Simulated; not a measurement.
**B2H6SSi: molecular dynamics**

The plan is to follow the molecule's vibrations and see whether its bonds hold. The start is relaxed first. Runs: 150 steps of 0.5 fs at constant energy (fourth-order Milne integrator), with velocities drawn for 300 K; 150 steps of 0.5 fs under a Nosé-Hoover thermostat at 1000 K. SMILES of the start: BB([SiH3])S.

Method: RHF/def2-SVP.

## (1) The starting structure

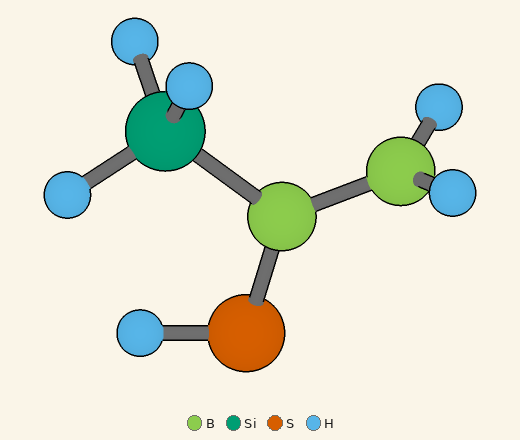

Start, viewed from a chosen angle; boron green, silicon teal, sulfur orange, hydrogen blue.

Coordinates:

```xyz
10

B    -1.4397    1.0738   -0.5495
B    -0.0355    0.2841   -0.5973
Si    0.4654   -0.7050    1.0485
S     1.0766    0.1962   -1.9843
H    -1.5322    2.1779   -0.1550
H    -2.4666    0.5575   -0.7945
H     1.9153   -0.9849    1.0954
H    -0.1883   -2.0215    1.1107
H     0.1438   -0.0184    2.3057
H     2.0612   -0.5596   -1.4798
```

## (2) Relaxing the start

File input.yaml:

```yaml
crystal:
  periodic: [false, false, false]
  atoms:
    - { symbol: B, position_ang: [-1.43968, 1.0738, -0.54949] }
    - { symbol: B, position_ang: [-0.03548, 0.28409, -0.59731] }
    - { symbol: Si, position_ang: [0.46543, -0.70499, 1.04853] }
    - { symbol: S, position_ang: [1.07658, 0.19622, -1.9843] }
    - { symbol: H, position_ang: [-1.53223, 2.17786, -0.15497] }
    - { symbol: H, position_ang: [-2.46658, 0.55752, -0.79453] }
    - { symbol: H, position_ang: [1.91531, -0.98494, 1.09543] }
    - { symbol: H, position_ang: [-0.18833, -2.02151, 1.11075] }
    - { symbol: H, position_ang: [0.14377, -0.01844, 2.3057] }
    - { symbol: H, position_ang: [2.06122, -0.55961, -1.47982] }
basis:
  gaussian: { orbitals: def2-SVP }
hamiltonian:
  xc: hf
relax:
  f_tol: 0.02
  max_steps: 40
scf:
  lower_state_search: "off"
```

Command:

```
$ dft run input.yaml --threads 1 --pin off --max-ram 2048MiB --backend cpu --events-out ev --progress --plain --runs-dir out
```

The program printed, cut to the lines that bear on the results:

```text
Warning: RAYON_NUM_THREADS=1 ignored (pool sized by the plan → 1); use --threads N
[...]
Functional definition: HF
[...]
1002 factors; integrals over basis functions are off by at most 5.6e-4 eV
[...]
mean field -20110.51409098 eV, -739.0477614475 hartree, gradient 1.0e-5 eV, S^2 0.000000; 0 other end points of the search recorded, 0 dependent functions left out
[...]
reference -20110.51409098 eV, -739.0477614475 hartree; 23, 23 occupied and 71, 71 virtual orbitals, 1002 factors
relax step   1: F+E_penalty+E_count = -20110.51409098 eV  Δ(F+E_penalty+E_count) = +0.000e0 eV  max|allowed force component| = 1.035e0 eV/Å  Δτ_max = 0.0000 Å  (21 SCF iters, accepted)
[...]
relax step   6: F+E_penalty+E_count = -20110.68014529 eV  Δ(F+E_penalty+E_count) = -1.759e-3 eV  max|allowed force component| = 2.269e-2 eV/Å  Δτ_max = 0.0533 Å  (26 SCF iters, accepted)
[...]
relax step   7: F+E_penalty+E_count = -20110.68028440 eV  Δ(F+E_penalty+E_count) = -1.391e-4 eV  max|allowed force component| = 9.114e-3 eV/Å  Δτ_max = 0.0074 Å  (16 SCF iters, accepted)
Total energy: -20110.68028440 eV, -739.0538689431 hartree
Atom 0 at    -1.480007     1.107185    -0.580771 Å, force    -0.000277    -0.003263    -0.009114 eV/Å
Atom 1 at    -0.018572     0.256814    -0.540492 Å, force     0.000016     0.002460     0.002232 eV/Å
Atom 2 at     0.521796    -0.775464     1.146304 Å, force     0.001633    -0.008039     0.006387 eV/Å
Atom 3 at     1.019466     0.242868    -2.004955 Å, force    -0.002083     0.000974     0.002883 eV/Å
Atom 4 at    -1.538072     2.261648    -0.251725 Å, force    -0.000394     0.003274     0.003496 eV/Å
Atom 5 at    -2.509867     0.569447    -0.889335 Å, force    -0.001209     0.000442     0.002268 eV/Å
Atom 6 at     1.982464    -1.049172     1.167481 Å, force    -0.000026     0.000062    -0.002667 eV/Å
Atom 7 at    -0.197636    -2.076572     1.164006 Å, force     0.000315     0.001524    -0.000108 eV/Å
Atom 8 at     0.164965    -0.040095     2.386866 Å, force     0.000314     0.003001    -0.007085 eV/Å
Atom 9 at     2.055474    -0.496658    -1.597389 Å, force     0.001711    -0.000436     0.001709 eV/Å
Dipole moment:     0.088007    -0.056784     0.047817 e Å
Checks for a lower state left out: stability, starts, cluster_reference, orbital_swaps, neighbouring_geometries, increment
```

Wall time 7.8 s (1 thread of Intel Xeon 6975P-C (Granite Rapids), shared host); peak memory 0.18 GiB.

Step by step:

| step | energy from step 1 (eV) | largest force component (eV/Å) |
| --- | --- | --- |
| 1 | 0.0000 | 1.0349 |
| 2 | -0.1460 | 0.3585 |
| 3x | -0.1427 | 0.5057 |
| 4 | -0.1626 | 0.1674 |
| 5 | -0.1643 | 0.0986 |
| 6 | -0.1661 | 0.0227 |
| 7 | -0.1662 | 0.0091 |

Step 1 is the start. 1 step was tried and not accepted (marked x).

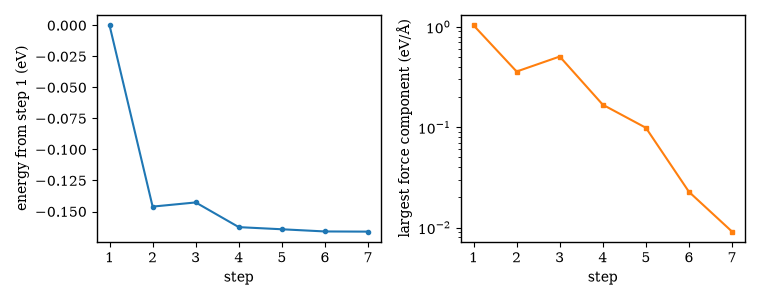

How energy and force went from step to step.

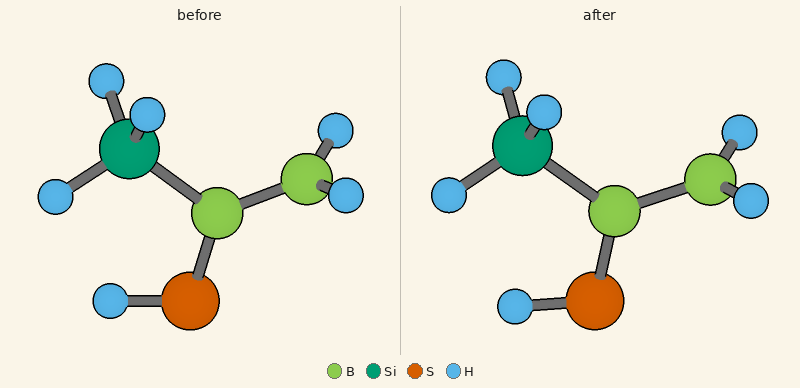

Before and after, at one scale.

After: Bond lengths: B1–B2 1.691 Å, B2–Si3 2.050 Å, B2–S4 1.795 Å, B1–H5 1.202 Å, B1–H6 1.202 Å, Si3–H7 1.486 Å, Si3–H8 1.487 Å, Si3–H9 1.486 Å, S4–H10 1.337 Å. Angles: B1–B2–Si3 120.0°, B1–B2–S4 119.0°, Si3–B2–S4 121.0°, B2–B1–H5 121.2°, B2–B1–H6 121.4°, H5–B1–H6 117.3°, B2–Si3–H7 111.3°, B2–Si3–H8 108.8°, B2–Si3–H9 112.0°, H7–Si3–H8 108.3°, H7–Si3–H9 108.4°, H8–Si3–H9 107.9°, B2–S4–H10 101.8°.

## (3) Run 1

150 steps of 0.5 fs at constant energy (fourth-order milne integrator), with velocities drawn for 300 K, from the relaxed start.

File input.yaml:

```yaml
crystal:
  periodic: [false, false, false]
  atoms:
    - { symbol: B, position_ang: [-1.480007, 1.107185, -0.580771] }
    - { symbol: B, position_ang: [-0.018572, 0.256814, -0.540492] }
    - { symbol: Si, position_ang: [0.521796, -0.775464, 1.146304] }
    - { symbol: S, position_ang: [1.019466, 0.242868, -2.004955] }
    - { symbol: H, position_ang: [-1.538072, 2.261648, -0.251725] }
    - { symbol: H, position_ang: [-2.509867, 0.569447, -0.889335] }
    - { symbol: H, position_ang: [1.982464, -1.049172, 1.167481] }
    - { symbol: H, position_ang: [-0.197636, -2.076572, 1.164006] }
    - { symbol: H, position_ang: [0.164965, -0.040095, 2.386866] }
    - { symbol: H, position_ang: [2.055474, -0.496658, -1.597389] }
basis:
  gaussian: { orbitals: def2-SVP }
hamiltonian:
  xc: hf
md:
  timestep: 0.5
  n_steps: 150
  ensemble: nve_milne
  temperature: 300.0
  initial_velocities: maxwell_boltzmann
  seed: 607684
scf:
  lower_state_search: "off"
```

Command:

```
$ dft run input.yaml --threads 1 --pin off --max-ram 2048MiB --backend cpu --events-out ev --progress --plain --runs-dir out
```

The program printed, cut to the lines that bear on the results:

```text
Warning: RAYON_NUM_THREADS=1 ignored (pool sized by the plan → 1); use --threads N
[...]
[... 1 set-up line as earlier in the session ...]
[...]
1007 factors; integrals over basis functions are off by at most 3.7e-4 eV
[...]
mean field -20110.68028582 eV, -739.0538689952 hartree, gradient 8.8e-6 eV, S^2 0.000000; 0 other end points of the search recorded, 0 dependent functions left out
[...]
reference -20110.68028582 eV, -739.0538689952 hartree; 23, 23 occupied and 71, 71 virtual orbitals, 1007 factors
md step     0: t =     0.00 fs  T =   300.0 K  F+E_penalty+E_count = -20110.68028582 eV  E_kin = 0.310224 eV  conserved = -20110.37006182 eV  (20 SCF iters)
[...]
md step    18: t =     9.00 fs  T =   116.4 K  F+E_penalty+E_count = -20110.49045846 eV  E_kin = 0.120405 eV  conserved = -20110.37005326 eV  (27 SCF iters)
[...]
md step    36: t =    18.00 fs  T =   134.0 K  F+E_penalty+E_count = -20110.50863182 eV  E_kin = 0.138584 eV  conserved = -20110.37004808 eV  (27 SCF iters)
[...]
md step    54: t =    27.00 fs  T =   116.9 K  F+E_penalty+E_count = -20110.49095460 eV  E_kin = 0.120882 eV  conserved = -20110.37007225 eV  (18 SCF iters)
[...]
md step    72: t =    36.00 fs  T =   189.4 K  F+E_penalty+E_count = -20110.56589864 eV  E_kin = 0.195836 eV  conserved = -20110.37006292 eV  (27 SCF iters)
md step    73: t =    36.50 fs  T =   174.6 K  F+E_penalty+E_count = -20110.55057351 eV  E_kin = 0.180516 eV  conserved = -20110.37005741 eV  (27 SCF iters)
md step    74: t =    37.00 fs  T =   154.8 K  F+E_penalty+E_count = -20110.53018982 eV  E_kin = 0.160122 eV  conserved = -20110.37006797 eV  (27 SCF iters)
```

## (4) More of the same log: dynamics from the start

The log, continued, cut to the lines that bear on the results:

```text
md step    75: t =    37.50 fs  T =   134.6 K  F+E_penalty+E_count = -20110.50927684 eV  E_kin = 0.139213 eV  conserved = -20110.37006427 eV  (27 SCF iters)
[...]
md step    94: t =    47.00 fs  T =   161.2 K  F+E_penalty+E_count = -20110.53675427 eV  E_kin = 0.166709 eV  conserved = -20110.37004527 eV  (27 SCF iters)
[...]
md step   113: t =    56.50 fs  T =   143.4 K  F+E_penalty+E_count = -20110.51833016 eV  E_kin = 0.148266 eV  conserved = -20110.37006437 eV  (17 SCF iters)
[...]
md step   132: t =    66.00 fs  T =   180.0 K  F+E_penalty+E_count = -20110.55617549 eV  E_kin = 0.186129 eV  conserved = -20110.37004682 eV  (27 SCF iters)
[...]
md step   149: t =    74.50 fs  T =   157.0 K  F+E_penalty+E_count = -20110.53245149 eV  E_kin = 0.162389 eV  conserved = -20110.37006237 eV  (27 SCF iters)
[...]
Atom 1 at    -0.011211     0.362099    -0.539823 Å, force     0.097143    -0.747950     0.545046 eV/Å
Atom 2 at     0.539598    -0.775823     1.137931 Å, force    -0.311499     0.791056    -0.881590 eV/Å
Atom 3 at     1.006576     0.192451    -2.000979 Å, force    -0.403504     0.575702    -0.401155 eV/Å
Atom 4 at    -1.618173     2.254572    -0.088299 Å, force    -0.024702     0.070152    -0.036748 eV/Å
Atom 5 at    -2.468928     0.636364    -1.018950 Å, force    -0.030342    -0.056082     0.041781 eV/Å
Atom 6 at     1.892806    -0.489208     1.586336 Å, force     0.698294     0.067055    -0.018769 eV/Å
Atom 7 at     0.384068    -2.164111     0.770484 Å, force     0.151068    -0.876918    -0.348631 eV/Å
Atom 8 at    -0.295008    -0.622143     2.294491 Å, force    -0.751348     0.345775     0.830175 eV/Å
Atom 9 at     1.978598    -0.570996    -1.557159 Å, force     0.563653    -0.393676     0.229286 eV/Å
Dipole moment:     0.108110    -0.037385     0.048165 e Å
Checks for a lower state left out: stability, starts, cluster_reference, orbital_swaps, neighbouring_geometries, increment
```

It took 2.3 min on 1 thread of Intel Xeon 6975P-C (Granite Rapids), shared host; peak memory 0.18 GiB.

## (5) Frames and traces

One step in 11; energies are changes from step 0:

| time (fs) | T (K) | potential energy change (meV/atom) | total energy change (meV/atom) |
| --- | --- | --- | --- |
| 0.0 | 300 | 0.0 | 0.00 |
| 5.5 | 207 | 9.6 | 0.00 |
| 11.0 | 123 | 18.3 | 0.00 |
| 16.5 | 162 | 14.2 | 0.00 |
| 22.0 | 137 | 16.9 | 0.00 |
| 27.5 | 142 | 16.3 | 0.00 |
| 33.0 | 131 | 17.5 | 0.00 |
| 38.5 | 108 | 19.8 | 0.00 |
| 44.0 | 178 | 12.6 | 0.00 |
| 49.5 | 175 | 12.9 | 0.00 |
| 55.0 | 94 | 21.3 | 0.00 |
| 60.5 | 150 | 15.5 | 0.00 |
| 66.0 | 180 | 12.4 | 0.00 |
| 71.5 | 186 | 11.8 | 0.00 |
| 75.0 | 158 | 14.7 | 0.00 |

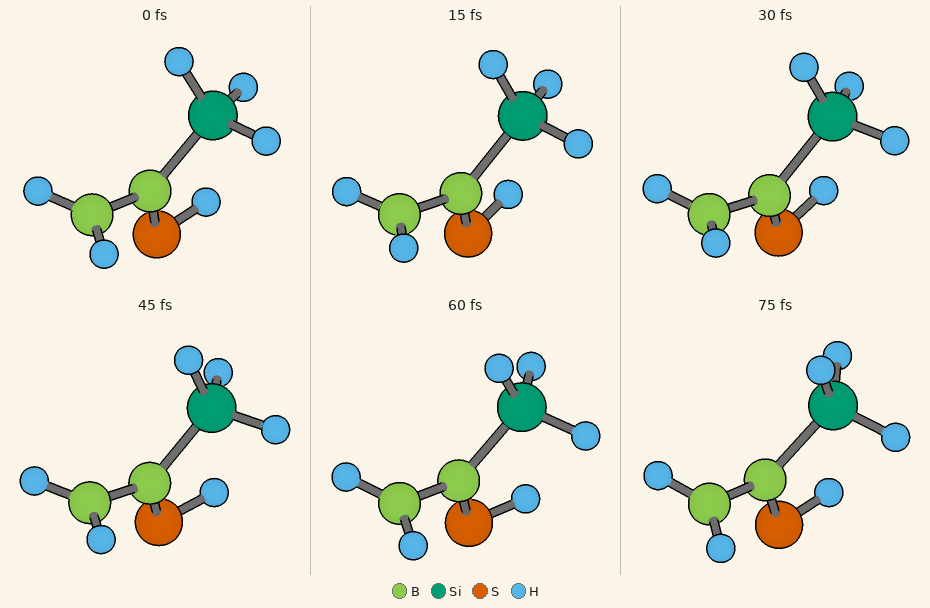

The system at six times, viewed from a free direction. Sticks join atoms within a bonding distance in each frame.

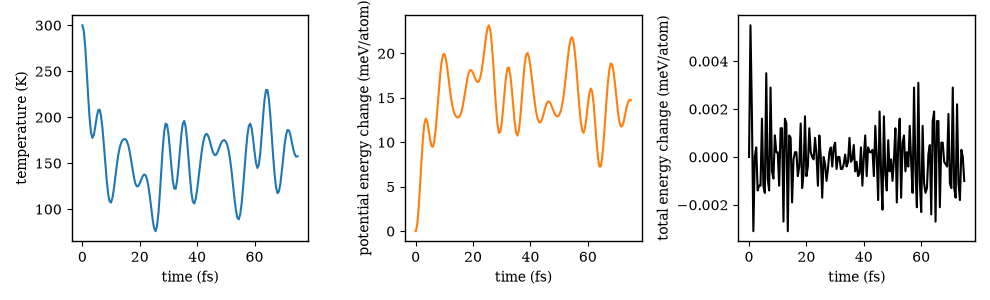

Traces against time; each panel has its own scale.

## (6) Frames from the trajectory

Positions (Å) and forces (eV/Å):

```xyz
10
time_fs=9.5 T=108 dE=0.1982
B    -1.527    1.137   -0.552    0.130   -0.008   -0.670
B    -0.083    0.233   -0.545    0.908    0.043   -0.196
Si    0.537   -0.772    1.129   -0.482   -0.280    1.105
S     1.039    0.229   -2.001    0.214   -0.208    0.554
H    -1.411    2.328   -0.340   -0.230   -0.333    0.136
H    -2.616    0.673   -0.829    0.313    0.197    0.261
H     2.036   -0.945    1.233   -0.549   -0.063   -0.206
H    -0.204   -2.113    1.107    0.595    0.561   -0.026
H     0.100   -0.115    2.454    0.239   -0.271   -0.864
H     2.200   -0.378   -1.567   -1.139    0.361   -0.093
10
time_fs=19.0 T=125 dE=0.1812
B    -1.545    1.156   -0.563    0.257   -0.064    0.226
B    -0.091    0.218   -0.565   -0.050    0.521   -0.265
Si    0.541   -0.769    1.125   -0.100    0.213   -0.960
S     1.044    0.220   -1.991    0.416   -0.345    0.907
H    -1.416    2.333   -0.302    0.092   -0.167   -0.067
H    -2.695    0.801   -0.650    0.264   -0.220   -0.163
H     1.995   -0.909    1.163    0.527    0.111    0.032
H     0.007   -2.114    1.027   -0.367   -0.732    0.047
H     0.068   -0.155    2.335   -0.284    0.406    0.901
H     2.139   -0.335   -1.376   -0.757    0.278   -0.658
10
time_fs=28.0 T=166 dE=0.1387
B    -1.535    1.161   -0.564    0.669   -0.384    0.317
B    -0.097    0.236   -0.597   -0.348    0.109    0.505
Si    0.539   -0.768    1.113   -0.094   -0.036   -0.186
S     1.041    0.213   -1.971   -0.414    0.328   -0.418
H    -1.379    2.309   -0.283   -0.030    0.352   -0.016
H    -2.652    0.765   -0.594   -0.306   -0.213   -0.240
H     2.037   -0.794    1.113   -0.194    0.136    0.141
H     0.129   -2.213    1.017   -0.085    0.390    0.124
H     0.022   -0.144    2.379    0.165   -0.270   -0.258
H     2.047   -0.372   -1.362    0.638   -0.413    0.033
10
time_fs=37.5 T=135 dE=0.1710
B    -1.502    1.154   -0.543   -0.266    0.211   -0.321
B    -0.115    0.259   -0.595    0.932   -0.723    0.743
Si    0.535   -0.763    1.090   -0.093    0.103    0.850
S     1.038    0.207   -1.954   -1.085    0.954   -1.168
H    -1.397    2.326   -0.309   -0.200    0.052    0.132
H    -2.582    0.659   -0.694   -0.139    0.092    0.028
H     2.033   -0.577    1.148   -0.409   -0.275   -0.036
H     0.161   -2.233    1.067    0.241    0.546   -0.165
H     0.005   -0.232    2.422    0.151   -0.183   -0.714
H     2.032   -0.500   -1.516    0.869   -0.777    0.650
10
time_fs=47.0 T=161 dE=0.1435
B    -1.489    1.161   -0.542   -0.549    0.144   -0.190
B    -0.077    0.239   -0.544   -0.038    0.493   -0.428
Si    0.530   -0.752    1.078    0.299    0.077   -0.063
S     1.033    0.206   -1.953   -0.197   -0.010   -0.320
H    -1.554    2.341   -0.254    0.168   -0.369   -0.023
H    -2.556    0.624   -0.792    0.338    0.137    0.076
H     1.967   -0.528    1.174    0.646   -0.037    0.087
H     0.266   -2.167    0.985   -0.136   -0.928   -0.181
H    -0.051   -0.301    2.307   -0.556    0.424    0.966
H     1.956   -0.679   -1.564    0.025    0.069    0.077
10
time_fs=56.0 T=123 dE=0.1827
B    -1.493    1.167   -0.553    0.237   -0.366    0.166
B    -0.040    0.252   -0.521   -0.765    1.066   -0.817
Si    0.531   -0.748    1.084    0.306   -0.937    1.068
S     1.024    0.206   -1.960    0.673   -1.106    0.224
H    -1.610    2.300   -0.166    0.120   -0.015   -0.089
H    -2.506    0.600   -0.881    0.034    0.069   -0.037
H     2.016   -0.566    1.253   -0.389    0.075    0.151
H     0.358   -2.239    0.830   -0.124    0.589    0.256
H    -0.222   -0.292    2.326    0.428   -0.386   -0.459
H     1.883   -0.801   -1.555   -0.520    1.012   -0.462
10
time_fs=65.5 T=202 dE=0.1012
B    -1.484    1.154   -0.558    0.105    0.253   -0.150
B    -0.044    0.330   -0.546    0.659   -0.741    0.521
Si    0.540   -0.762    1.109   -0.406   -0.060    0.310
S     1.015    0.199   -1.973    0.506   -0.404   -0.435
H    -1.585    2.254   -0.127   -0.121    0.351    0.131
H    -2.450    0.614   -0.987   -0.400   -0.154   -0.021
H     1.982   -0.534    1.461   -0.302   -0.024   -0.151
H     0.344   -2.214    0.775    0.106    0.268    0.113
H    -0.300   -0.446    2.324    0.299   -0.131   -0.316
H     1.923   -0.754   -1.614   -0.448    0.644   -0.003
10
time_fs=75.0 T=158 dE=0.1473
B    -1.488    1.164   -0.572    0.011    0.225    0.041
B    -0.011    0.362   -0.540    0.097   -0.748    0.545
Si    0.540   -0.776    1.138   -0.311    0.791   -0.882
S     1.007    0.193   -2.001   -0.404    0.576   -0.401
H    -1.618    2.255   -0.088   -0.025    0.070   -0.037
H    -2.469    0.636   -1.019   -0.030   -0.056    0.042
H     1.893   -0.489    1.586    0.698    0.067   -0.019
H     0.384   -2.164    0.770    0.151   -0.877   -0.349
H    -0.295   -0.622    2.295   -0.751    0.346    0.830
H     1.979   -0.571   -1.557    0.564   -0.394    0.229
```

On run 1: The temperature starts at 300 K and averages 158 K in the second half, where it ranges from 89 to 230 K. About half is expected from a start at a minimum: kinetic energy passes into potential energy until both shares match. The total energy strays from its start by at most 0.01 meV/atom, under 0.1 % of the mean kinetic energy, which is good for a step of 0.5 fs. No bond forms or breaks.

## (7) Run 2

150 steps of 0.5 fs under a Nosé-Hoover thermostat at 1000 K, starting from the last frame of an earlier run, with new velocities.

File input.yaml:

```yaml
crystal:
  periodic: [false, false, false]
  atoms:
    - { symbol: B, position_ang: [-1.487557, 1.163931, -0.572129] }
    - { symbol: B, position_ang: [-0.011211, 0.362099, -0.539823] }
    - { symbol: Si, position_ang: [0.539598, -0.775823, 1.137931] }
    - { symbol: S, position_ang: [1.006576, 0.192451, -2.000979] }
    - { symbol: H, position_ang: [-1.618173, 2.254572, -0.088299] }
    - { symbol: H, position_ang: [-2.468928, 0.636364, -1.01895] }
    - { symbol: H, position_ang: [1.892806, -0.489208, 1.586336] }
    - { symbol: H, position_ang: [0.384068, -2.164111, 0.770484] }
    - { symbol: H, position_ang: [-0.295008, -0.622143, 2.294491] }
    - { symbol: H, position_ang: [1.978598, -0.570996, -1.557159] }
basis:
  gaussian: { orbitals: def2-SVP }
hamiltonian:
  xc: hf
md:
  timestep: 0.5
  n_steps: 150
  ensemble: nvt_nose_hoover
  temperature: 1000.0
  initial_velocities: maxwell_boltzmann
  seed: 780929
  nose_hoover: { tau: 100.0, chain_length: 5 }
scf:
  lower_state_search: "off"
```

Command:

```
$ dft run input.yaml --threads 1 --pin off --max-ram 2048MiB --backend cpu --events-out ev --progress --plain --runs-dir out
```

The program printed, cut to the lines that bear on the results:

```text
Warning: RAYON_NUM_THREADS=1 ignored (pool sized by the plan → 1); use --threads N
[...]
[... 1 set-up line as earlier in the session ...]
[...]
1000 factors; integrals over basis functions are off by at most 5.6e-4 eV
[...]
mean field -20110.53299091 eV, -739.0484560071 hartree, gradient 8.8e-6 eV, S^2 0.000000; 0 other end points of the search recorded, 0 dependent functions left out
[...]
reference -20110.53299091 eV, -739.0484560071 hartree; 23, 23 occupied and 71, 71 virtual orbitals, 1000 factors
md step     0: t =     0.00 fs  T =  1000.0 K  F+E_penalty+E_count = -20110.53299091 eV  E_kin = 1.034080 eV  conserved = -20109.49891092 eV  (21 SCF iters)
[...]
md step    18: t =     9.00 fs  T =   466.2 K  F+E_penalty+E_count = -20109.97733463 eV  E_kin = 0.482071 eV  conserved = -20109.49638690 eV  (27 SCF iters)
[...]
md step    36: t =    18.00 fs  T =   684.2 K  F+E_penalty+E_count = -20110.19856279 eV  E_kin = 0.707558 eV  conserved = -20109.49811692 eV  (27 SCF iters)
[...]
md step    54: t =    27.00 fs  T =   467.4 K  F+E_penalty+E_count = -20109.96465434 eV  E_kin = 0.483376 eV  conserved = -20109.49626793 eV  (27 SCF iters)
[...]
md step    72: t =    36.00 fs  T =   666.9 K  F+E_penalty+E_count = -20110.15659560 eV  E_kin = 0.689648 eV  conserved = -20109.49835306 eV  (26 SCF iters)
md step    73: t =    36.50 fs  T =   646.0 K  F+E_penalty+E_count = -20110.13385136 eV  E_kin = 0.667986 eV  conserved = -20109.49824670 eV  (26 SCF iters)
md step    74: t =    37.00 fs  T =   610.5 K  F+E_penalty+E_count = -20110.09582095 eV  E_kin = 0.631277 eV  conserved = -20109.49787173 eV  (26 SCF iters)
```

(Part 1 of 2 ends here.)
